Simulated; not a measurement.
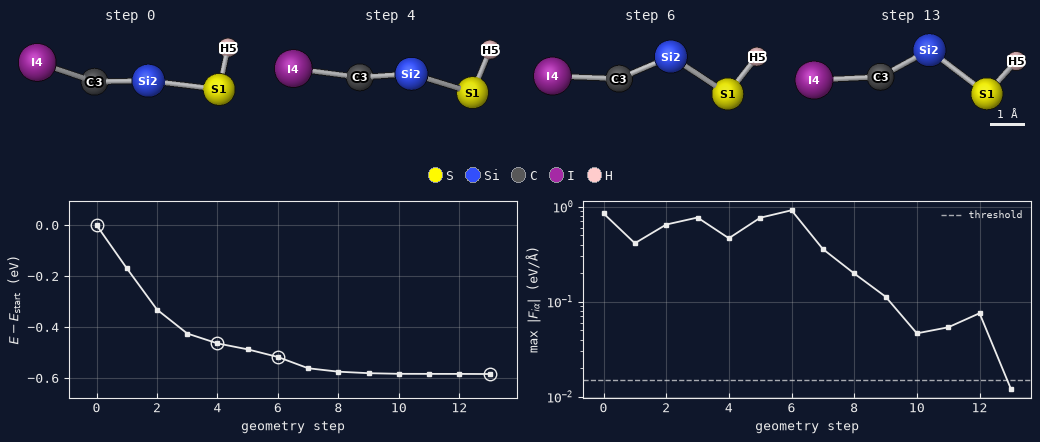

Frames of a relaxation of CHISSi, marked on the history of the run. A ball-and-stick model, seen face on.

The run was meant to prepare an end point of a later path (torsion) calculation, from a guessed geometry; whether the relaxed structure still is that end point isn't judged here.

Method: RKS PBE-D4/def2-SVP. Settings: no spin polarisation; force threshold 0.015 eV/Å; at most 40 steps.

Describe the path.

Answer. The largest move after the best rigid fit is that of Si2, 0.97 Å. By element the largest moves are Si 0.97 Å, C 0.68 Å, I 0.60 Å, H 0.47 Å, S 0.39 Å. Some distances before and after: C3–I4 2.126 → 2.001 Å, S1–Si2 2.136 → 2.168 Å, S1–H5 1.334 → 1.364 Å, Si2–C3 1.719 → 1.706 Å. Among the angles between lasting bonds that change: S1–Si2–C3 156.5° → 112.3°, Si2–C3–I4 124.5° → 153.9°, Si2–S1–H5 95.0° → 93.0°. Among other motions, groups turn about S1–Si2 by about 85°. The energy falls by 0.584 eV in 13 geometry steps. Largest force component: 0.85 eV/Å at the start, 0.012 eV/Å at the end. From step 0 to 4: Si2 moves most (0.58 Å), energy −0.464 eV. From step 4 to 6: H5 moves most (0.35 Å), energy −0.053 eV. From step 6 to 13: Si and H atoms move most (0.23 Å), energy −0.067 eV.

The PBE-D4/def2-SVP relaxation behind this (5 atoms in its input) took 12 s on one thread of AMD EPYC 9R45 (Zen 5), with a peak memory of 0.16 GiB. Command: `dft run input.yaml --threads 1 --pin off --max-ram 2048MiB --backend cpu --events-out ev --progress --plain --runs-dir out`. The host was shared, so the time is rough. The program was a development build.
